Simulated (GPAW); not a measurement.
## Work function of Hf2CCl2 MXene monolayer at several levels

Wanted: work functions and dipole of Hf2CCl2 MXene monolayer, with the cost of each level.

Method: GPAW, PAW setups; layer in a repeated cell with vacuum, relaxation of atoms and in-plane cell, in the first sound run; inputs show where later runs differ, in GPAW 26.7.0.

### 1. Starting point

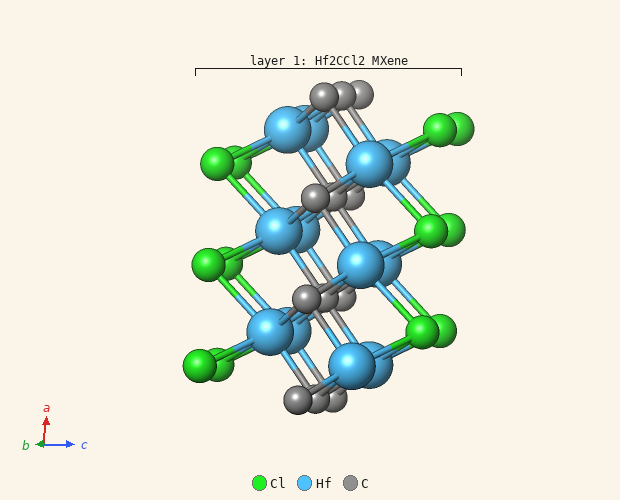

The starting structure, seen from the side, with the c axis across the page (chlorine green, hafnium blue, carbon grey). 3×2×1 cells are drawn. Some periodic images of atoms are drawn too.

The cell holds 5 atoms: 2 Cl, 2 Hf and 1 C. Cell: a = 3.289 Å, b = 3.289 Å, c = 20.133 Å, α = 90.0°, β = 90.0°, γ = 120.0°. Vacuum lies along c.

### 2. Relaxation

The atoms are relaxed first, since the surface dipole, and with it the work function, follows the positions of the outer layers.

The input, run.py:

```python
import json
import numpy as np
from ase import Atoms
from ase.filters import FrechetCellFilter
from ase.optimize import BFGS
from gpaw import GPAW, PW

slab = Atoms(
    ['Cl', 'Hf', 'C', 'Hf', 'Cl'],
    positions=[
        [-0.00000, 1.89891, 7.00000],
        [1.64450, 0.94945, 8.76867],
        [0.00000, 0.00000, 10.06642],
        [-0.00000, 1.89891, 11.36417],
        [1.64450, 0.94945, 13.13284]],
    cell=[[3.289, 0.0, 0.0], [-1.6445, 2.84836, 0.0], [0.0, 0.0, 20.1328]],
    pbc=[True, True, True])

slab.calc = GPAW(mode=PW(600), xc='PBE', kpts={'size': (12, 12, 1), 'gamma': True},
                 occupations={'name': 'fermi-dirac', 'width': 0.05}, nbands='160%',
                 convergence={'density': 1e-05}, maxiter=200,
                 symmetry={'tolerance': 1e-3}, txt='slab.txt')
result = {}
# The in-plane cell is free; stress needs a cell that repeats along all three vectors
path = []
opt = BFGS(FrechetCellFilter(slab, mask=[1, 1, 0, 0, 0, 1]), maxstep=0.2)
opt.attach(lambda: path.append((slab.get_potential_energy(), slab.positions.tolist(), slab.get_forces().tolist())))
result['relaxed'] = bool(opt.run(fmax=0.02, steps=45))
result['path'] = path
result['cell'] = slab.cell.tolist()
print('in-plane lattice', slab.cell.cellpar().round(4)[[0, 1, 5]])
energy = slab.get_potential_energy()
fermi = slab.calc.get_fermi_level()
v = slab.calc.get_electrostatic_potential().mean((0, 1)) - fermi
n = slab.calc.get_pseudo_density().mean((0, 1))
L = slab.cell[2, 2]
z = np.arange(len(v)) * L / len(v)
low, high = slab.positions[:, 2].min(), slab.positions[:, 2].max()
below, above = np.interp([low - 4.8, high + 4.8], z, v)
slopes = [np.interp(x, z, np.gradient(v, z)) for x in (low - 4.8, high + 4.8)]
eps = np.array([[slab.calc.get_eigenvalues(k, s) for k in range(len(slab.calc.get_ibz_k_points()))]
                for s in range(slab.calc.get_number_of_spins())]) - fermi
top, bottom = eps[eps < 0].max(), eps[eps > 0].min()
dipole = slab.get_dipole_moment()[2]
print(f'energy {energy:.4f} eV, Fermi level {fermi:.4f} eV, dipole {dipole:.5f} e A')
print(f'potential 4.8 A off the faces, from the Fermi level: lower {below:.4f} eV, upper {above:.4f} eV')
print(f'slope of the potential there: lower {slopes[0]:.5f}, upper {slopes[1]:.5f} eV/A')
print(f'nearest levels on the mesh: {top:.4f} and {bottom:.4f} eV')
print('magnetic moment', round(slab.get_magnetic_moment(), 3))
result.update(energy=energy, fermi=fermi, dipole=dipole, below=below, above=above, slopes=slopes, edges=[top, bottom],
              z=z.tolist(), v=v.tolist(), n=n.tolist(), positions=slab.positions.tolist(),
              forces=slab.get_forces(apply_constraint=False).tolist(), moments=slab.get_magnetic_moments().tolist())
json.dump(result, open('result.json', 'w'))
```

Run with:

```console
> OMP_NUM_THREADS=1 OPENBLAS_NUM_THREADS=1 python run.py
```

Log:

```text
Step          Energy          fmax
BFGS:    0      -34.772404        2.005796
BFGS:    1      -34.882645        1.238795
BFGS:    2      -34.986334        0.649906
BFGS:    3      -35.009228        0.580006
BFGS:    4      -35.048809        0.580957
BFGS:    5      -35.103543        0.471414
BFGS:    6      -35.120538        0.306823
BFGS:    7      -35.125512        0.191525
BFGS:    8      -35.128902        0.206344
BFGS:    9      -35.132413        0.190601
BFGS:   10      -35.133713        0.074907
BFGS:   11      -35.133886        0.008231
in-plane lattice [  3.4089   3.4089 120.    ]
energy -35.1305 eV, Fermi level 1.7040 eV, dipole 0.00053 e A
potential 4.8 A off the faces, from the Fermi level: lower 3.9050 eV, upper 3.9023 eV
slope of the potential there: lower 0.00061, upper 0.00058 eV/A
nearest levels on the mesh: -0.1914 and 0.0462 eV
magnetic moment 0.0
```

Elapsed: 16 min, on 1 thread of Arm Neoverse V1, shared host; peak memory 0.72 GiB.

This step gave:

* dipole along the normal: 5.28e-4 e·Å
* levels nearest the Fermi level on the mesh: -0.1914, 0.04618 eV from the Fermi level

The electrostatic potential energy of an electron (without an applied field's), less the Fermi level, planar mean oscillates, so the rows of the table below give means over windows of 1.76 Å about each position, cut where the curve ends. Its maxima inside the range that stand out by 2 % of the span (Å: eV): 7.9: -4.40, 9.6: -8.65, 10.5: -8.65, 12.2: -4.40. Its minima: 7.1: -17.3, 8.9: -20.4, 10.1: -11.5, 11.2: -20.4, 13.0: -17.3.

Table of electrostatic potential energy of an electron (without an applied field's), less the Fermi level, planar mean by z; means over each step:

| z (Å) | electrostatic potential energy of an electron (without an applied field's), less the Fermi level, planar mean (eV) |
| --- | --- |
| 0.88 | 3.90 |
| 2.64 | 3.91 |
| 4.40 | 3.89 |
| 6.16 | -0.997 |
| 7.92 | -10.8 |
| 9.68 | -12.4 |
| 11.44 | -12.9 |
| 13.20 | -7.35 |
| 14.96 | 3.69 |
| 16.72 | 3.90 |
| 18.48 | 3.90 |

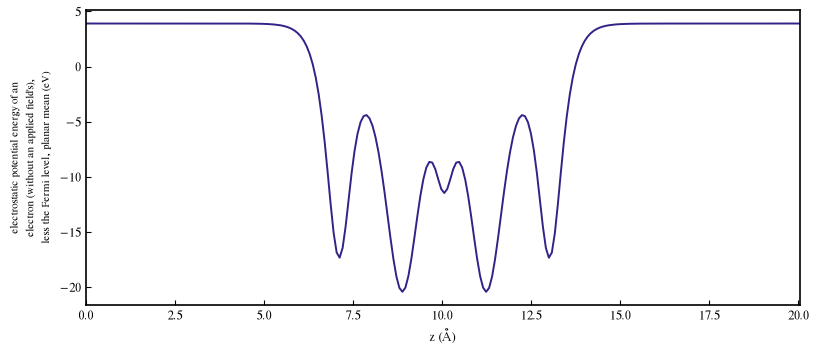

Electrostatic potential energy of an electron (without an applied field's), less the Fermi level, planar mean against z.

The pseudo valence density, planar mean oscillates, so the rows of the table below give means over windows of 1.51 Å about each position, cut where the curve ends. Its maxima inside the range that stand out by 2 % of the span (Å: e/Å³): 7.4: 0.503, 8.9: 1.06, 11.2: 1.06, 12.8: 0.503. Its minima: 8.1: 0.301, 10.1: 0.520, 12.1: 0.301.

Table of pseudo valence density, planar mean by z; means over each step:

```csv
z (Å),"pseudo valence density, planar mean (e/Å³)"
3.78,9.1e-5
5.29,0.0151
6.80,0.363
8.31,0.585
9.82,0.594
11.33,0.707
12.84,0.422
14.35,0.0767
15.86,4.8e-4
17.37,3.7e-6
```

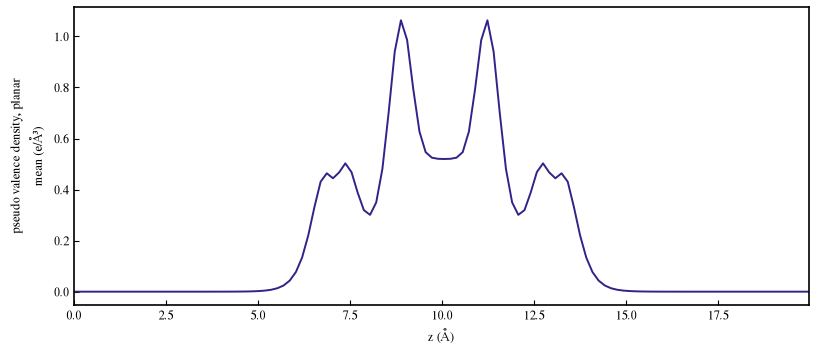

Pseudo valence density, planar mean against z.

The relaxation lowered the energy of the cell by 0.364 eV (energies extrapolated to zero smearing; the optimiser's log prints free energies). The largest force left on a free atom is 0.0082 eV/Å.

### 3. The slab's potential

With the geometry fixed, the planar mean of the potential gives the vacuum level on each side.

This step: GPAW, PAW setups; slab in vacuum (GPAW 26.7.0).

The cell differs from the one that the last finished run ended in (c 20.133 → 19.919 Å).

run.py, as its differences from that of step 2:

```diff
@@ -3,4 +3,2 @@
 from ase import Atoms
-from ase.filters import FrechetCellFilter
-from ase.optimize import BFGS
 from gpaw import GPAW, PW
@@ -10,23 +8,16 @@
     positions=[
-        [-0.00000, 1.89891, 7.00000],
-        [1.64450, 0.94945, 8.76867],
-        [0.00000, 0.00000, 10.06642],
-        [-0.00000, 1.89891, 11.36417],
-        [1.64450, 0.94945, 13.13284]],
-    cell=[[3.289, 0.0, 0.0], [-1.6445, 2.84836, 0.0], [0.0, 0.0, 20.1328]],
-    pbc=[True, True, True])
+        [-0.00000, 1.96813, 7.00000],
+        [1.70444, 0.98406, 8.79013],
+        [0.00000, -0.00000, 9.95976],
+        [-0.00000, 1.96813, 11.12939],
+        [1.70444, 0.98406, 12.91952]],
+    cell=[[3.40889, -0.0, 0.0], [-1.70444, 2.95218, 0.0], [0.0, 0.0, 19.9195]],
+    pbc=[True, True, False])
 
-slab.calc = GPAW(mode=PW(600), xc='PBE', kpts={'size': (12, 12, 1), 'gamma': True},
+slab.calc = GPAW(mode=PW(500), xc='PBE', kpts={'size': (12, 12, 1), 'gamma': True},
                  occupations={'name': 'fermi-dirac', 'width': 0.05}, nbands='160%',
                  convergence={'density': 1e-05}, maxiter=200,
+                 poissonsolver={'dipolelayer': 'xy'},
                  symmetry={'tolerance': 1e-3}, txt='slab.txt')
 result = {}
-# The in-plane cell is free; stress needs a cell that repeats along all three vectors
-path = []
-opt = BFGS(FrechetCellFilter(slab, mask=[1, 1, 0, 0, 0, 1]), maxstep=0.2)
-opt.attach(lambda: path.append((slab.get_potential_energy(), slab.positions.tolist(), slab.get_forces().tolist())))
-result['relaxed'] = bool(opt.run(fmax=0.02, steps=45))
-result['path'] = path
-result['cell'] = slab.cell.tolist()
-print('in-plane lattice', slab.cell.cellpar().round(4)[[0, 1, 5]])
 energy = slab.get_potential_energy()
```

Log:

```text
energy -35.1056 eV, Fermi level 1.7639 eV, dipole 0.00021 e A
potential 4.8 A off the faces, from the Fermi level: lower 3.9070 eV, upper 3.9010 eV
slope of the potential there: lower 0.00003, upper -0.00003 eV/A
nearest levels on the mesh: -0.1914 and 0.0462 eV
magnetic moment 0.0
```

Elapsed: 88 s, on 1 thread; peak memory 0.26 GiB.

This step gave:

```yaml
dipole_along_the_normal: 2.07e-4 e·Å
levels_nearest_the_fermi_level_on_the_mesh: -0.1914, 0.04616 eV from the Fermi level
upper_work_function: 3.901 eV
lower_work_function: 3.907 eV
```

The electrostatic potential energy of an electron (without an applied field's), less the Fermi level, planar mean oscillates, so the rows of the table below give means over windows of 1.8 Å about each position, cut where the curve ends. Its maxima inside the range that stand out by 2 % of the span (Å: eV): 7.8: -4.40, 9.6: -8.61, 10.3: -8.61, 12.1: -4.40. Its minima: 7.0: -17.3, 8.8: -20.4, 10.0: -11.5, 11.1: -20.4, 12.9: -17.3.

The electrostatic potential energy of an electron (without an applied field's), less the Fermi level, planar mean by z; means over each step:

| z (Å) | electrostatic potential energy of an electron (without an applied field's), less the Fermi level, planar mean (eV) |
| --- | --- |
| 0.90 | 3.91 |
| 2.70 | 3.91 |
| 4.50 | 3.88 |
| 6.30 | -3.87 |
| 8.10 | -11.5 |
| 9.90 | -11.1 |
| 11.70 | -11.8 |
| 13.50 | -4.95 |
| 15.30 | 3.85 |
| 17.10 | 3.90 |
| 18.90 | 3.90 |

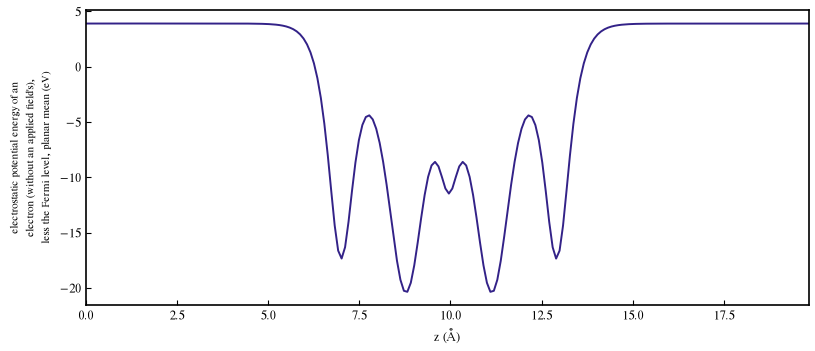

Electrostatic potential energy of an electron (without an applied field's), less the Fermi level, planar mean against z.

The pseudo valence density, planar mean oscillates, so the rows of the table below give means over windows of 1.52 Å about each position, cut where the curve ends. Its maxima inside the range that stand out by 2 % of the span (Å: e/Å³): 7.2: 0.495, 8.7: 1.04, 11.2: 1.04, 12.7: 0.495. Its minima: 8.0: 0.303, 10.1: 0.520, 12.0: 0.303.

The pseudo valence density, planar mean by z; means over each step:

| z (Å) | pseudo valence density, planar mean (e/Å³) |
| --- | --- |
| 2.28 | 1.2e-6 |
| 3.80 | 1.4e-4 |
| 5.32 | 0.0252 |
| 6.84 | 0.394 |
| 8.36 | 0.634 |
| 9.88 | 0.563 |
| 11.40 | 0.671 |
| 12.92 | 0.414 |
| 14.44 | 0.0428 |
| 15.96 | 2.5e-4 |
| 17.48 | 1.9e-6 |

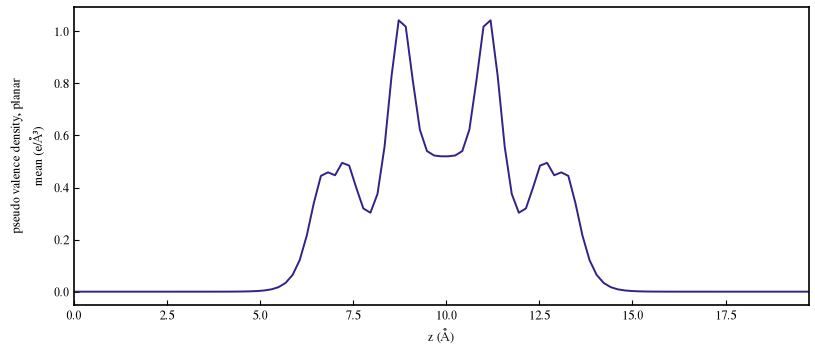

Pseudo valence density, planar mean, plotted against z.

The potential is flat to 2.9e-5 eV/Å where it is read, so the vacuum is wide enough.

### 4. Self-consistent run: xc = "revPBE"

The same geometry under revPBE, to see how far the functional moves the levels against the vacuum.

run.py, as its differences from that of step 3:

```diff
@@ -16,3 +16,3 @@
 
-slab.calc = GPAW(mode=PW(500), xc='PBE', kpts={'size': (12, 12, 1), 'gamma': True},
+slab.calc = GPAW(mode=PW(500), xc='revPBE', kpts={'size': (12, 12, 1), 'gamma': True},
                  occupations={'name': 'fermi-dirac', 'width': 0.05}, nbands='160%',
```

Log:

```text
energy -33.4877 eV, Fermi level 1.8736 eV, dipole 0.00021 e A
potential 4.8 A off the faces, from the Fermi level: lower 3.7881 eV, upper 3.7821 eV
slope of the potential there: lower 0.00003, upper -0.00003 eV/A
nearest levels on the mesh: -0.1915 and 0.0475 eV
magnetic moment 0.0
```

Run time: 88 s. Hardware: 1 thread; peak memory 0.26 GiB.

Numbers from this step:

```
levels nearest the Fermi level on the mesh : -0.1915, 0.04747 eV from the Fermi level
upper work function                        : 3.782 eV
lower work function                        : 3.788 eV
```

The electrostatic potential energy of an electron (without an applied field's), less the Fermi level, planar mean oscillates, so the rows of the table below give means over windows of 1.8 Å about each position, cut where the curve ends. Its maxima inside the range that stand out by 2 % of the span (Å: eV): 7.8: -4.51, 9.6: -8.70, 10.3: -8.70, 12.1: -4.51. Its minima: 7.0: -17.4, 8.8: -20.4, 10.0: -11.6, 11.1: -20.4, 12.9: -17.4.

Table of electrostatic potential energy of an electron (without an applied field's), less the Fermi level, planar mean by z; means over each step:

```
z (Å)  electrostatic potential energy of an electron (without an applied field's), less the Fermi level, planar mean (eV)
 0.90                                                                                                                3.79
 2.70                                                                                                                3.79
 4.50                                                                                                                3.76
 6.30                                                                                                               -3.97
 8.10                                                                                                               -11.6
 9.90                                                                                                               -11.2
11.70                                                                                                               -11.9
13.50                                                                                                               -5.05
15.30                                                                                                                3.73
17.10                                                                                                                3.78
18.90                                                                                                                3.78
```

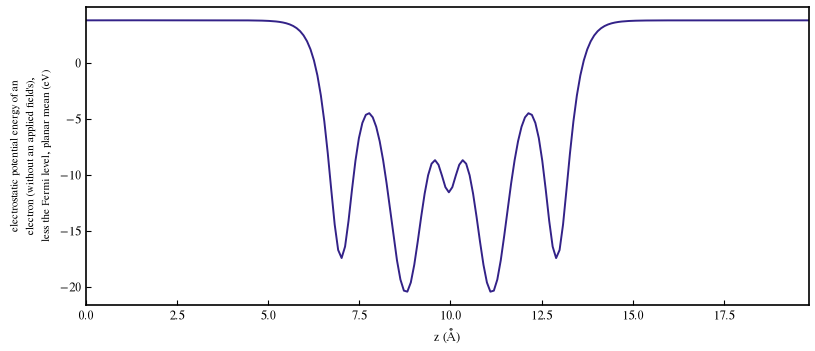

Electrostatic potential energy of an electron (without an applied field's), less the Fermi level, planar mean, plotted against z.

The pseudo valence density, planar mean oscillates, so the rows of the table below give means over windows of 1.52 Å about each position, cut where the curve ends. Its maxima inside the range that stand out by 2 % of the span (Å: e/Å³): 7.2: 0.495, 8.7: 1.04, 11.2: 1.04, 12.7: 0.495. Its minima: 8.0: 0.302, 10.1: 0.519, 12.0: 0.302.

The pseudo valence density, planar mean by z; means over each step:

| z (Å) | pseudo valence density, planar mean (e/Å³) |
| --- | --- |
| 2.28 | 1.3e-6 |
| 3.80 | 1.5e-4 |
| 5.32 | 0.0251 |
| 6.84 | 0.395 |
| 8.36 | 0.634 |
| 9.88 | 0.563 |
| 11.40 | 0.671 |
| 12.92 | 0.415 |
| 14.44 | 0.0427 |
| 15.96 | 2.5e-4 |
| 17.48 | 2.1e-6 |

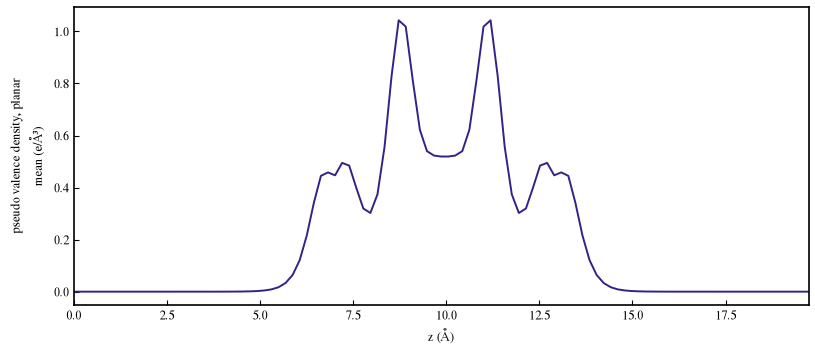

Pseudo valence density, planar mean, plotted against z.

Force by atom:

```csv
atom,x (eV/Å),y (eV/Å),z (eV/Å),size
Cl1,0.000,0.000,-0.170,0.170
Hf2,0.000,0.000,-0.029,0.029
C3,0.000,0.000,0.000,0.000
Hf4,0.000,0.000,0.029,0.029
Cl5,0.000,0.000,0.170,0.170
```

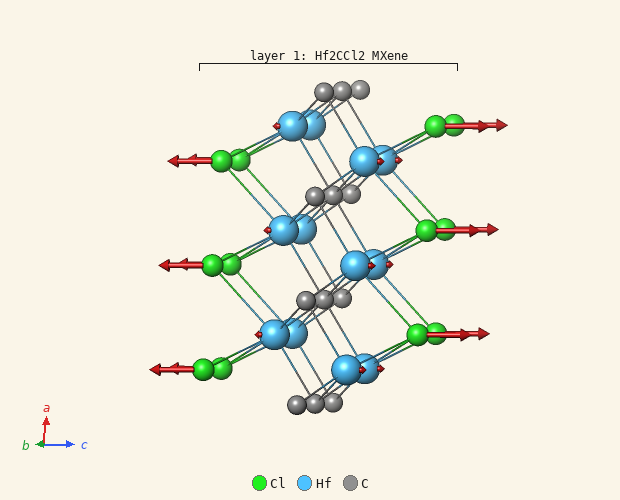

Force as arrows, the longest 0.170 eV/Å. 3×2×1 cells are drawn. Some periodic images of atoms are drawn too.

The upper face's work function is 3.782 eV, against 3.901 eV in the first plane-wave PBE run at this geometry.

### 5. Self-consistent run: xc = "RPBE"

The same geometry under RPBE, to see how far the functional moves the levels against the vacuum.

run.py, as its differences from that of step 4:

```diff
@@ -16,3 +16,3 @@
 
-slab.calc = GPAW(mode=PW(500), xc='revPBE', kpts={'size': (12, 12, 1), 'gamma': True},
+slab.calc = GPAW(mode=PW(500), xc='RPBE', kpts={'size': (12, 12, 1), 'gamma': True},
                  occupations={'name': 'fermi-dirac', 'width': 0.05}, nbands='160%',
```

Log:

```text
energy -33.2199 eV, Fermi level 1.8890 eV, dipole 0.00021 e A
potential 4.8 A off the faces, from the Fermi level: lower 3.7864 eV, upper 3.7804 eV
slope of the potential there: lower 0.00002, upper -0.00002 eV/A
nearest levels on the mesh: -0.1914 and 0.0481 eV
magnetic moment 0.0
```

It took 88 s on 1 thread; peak memory 0.26 GiB.

Numbers from this step:

```
levels nearest the Fermi level on the mesh : -0.1914, 0.04814 eV from the Fermi level
upper work function                        : 3.780 eV
lower work function                        : 3.786 eV
```

The electrostatic potential energy of an electron (without an applied field's), less the Fermi level, planar mean oscillates, so the rows of the table below give means over windows of 1.8 Å about each position, cut where the curve ends. Its maxima inside the range that stand out by 2 % of the span (Å: eV): 7.8: -4.55, 9.6: -8.73, 10.3: -8.74, 12.1: -4.55. Its minima: 7.0: -17.5, 8.8: -20.5, 10.0: -11.6, 11.1: -20.5, 12.9: -17.5.

Electrostatic potential energy of an electron (without an applied field's), less the Fermi level, planar mean against z; means over each step:

| z (Å) | electrostatic potential energy of an electron (without an applied field's), less the Fermi level, planar mean (eV) |
| --- | --- |
| 0.90 | 3.79 |
| 2.70 | 3.79 |
| 4.50 | 3.75 |
| 6.30 | -3.99 |
| 8.10 | -11.6 |
| 9.90 | -11.2 |
| 11.70 | -11.9 |
| 13.50 | -5.07 |
| 15.30 | 3.73 |
| 17.10 | 3.78 |
| 18.90 | 3.78 |

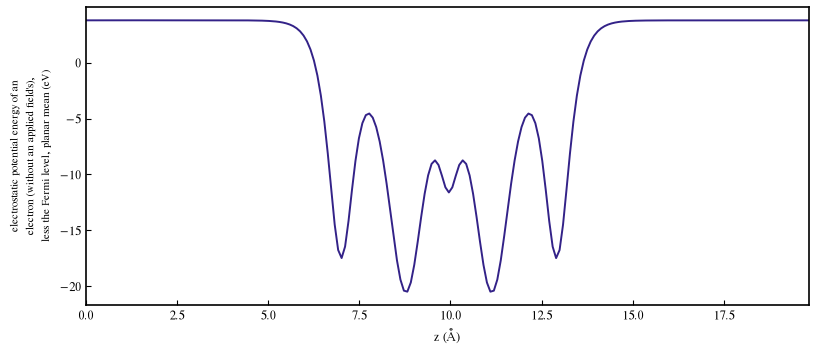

Electrostatic potential energy of an electron (without an applied field's), less the Fermi level, planar mean, plotted against z.

The upper face's work function is 3.780 eV, against 3.901 eV in the first plane-wave PBE run at this geometry.

### 6. Self-consistent run: xc = "LDA"

The same geometry under LDA, to see how far the functional moves the levels against the vacuum.

run.py, as its differences from that of step 5:

```diff
@@ -16,3 +16,3 @@
 
-slab.calc = GPAW(mode=PW(500), xc='RPBE', kpts={'size': (12, 12, 1), 'gamma': True},
+slab.calc = GPAW(mode=PW(500), xc='LDA', kpts={'size': (12, 12, 1), 'gamma': True},
                  occupations={'name': 'fermi-dirac', 'width': 0.05}, nbands='160%',
```

Log:

```text
energy -38.9452 eV, Fermi level 1.4181 eV, dipole 0.00021 e A
potential 4.8 A off the faces, from the Fermi level: lower 4.2323 eV, upper 4.2263 eV
slope of the potential there: lower 0.00003, upper -0.00003 eV/A
nearest levels on the mesh: -0.1943 and 0.0341 eV
magnetic moment 0.0
```

Elapsed: 87 s, on 1 thread; peak memory 0.26 GiB.

This step gave:

```yaml
dipole_along_the_normal: 2.08e-4 e·Å
levels_nearest_the_fermi_level_on_the_mesh: -0.1943, 0.03410 eV from the Fermi level
upper_work_function: 4.226 eV
lower_work_function: 4.232 eV
```

The upper face's work function is 4.226 eV, against 3.901 eV in the first plane-wave PBE run at this geometry.

(Continued in part 2 of 2.)

[Logs are printed without paths, hosts, clocks, repeated set-up lines and the standing remarks that a program may print on its own settings, such as how far it seeks lower states.]

[Hosts, paths, dates, database ids (printed as entryN), source tags and the programs' standing remarks are cut or masked in the printed files.]
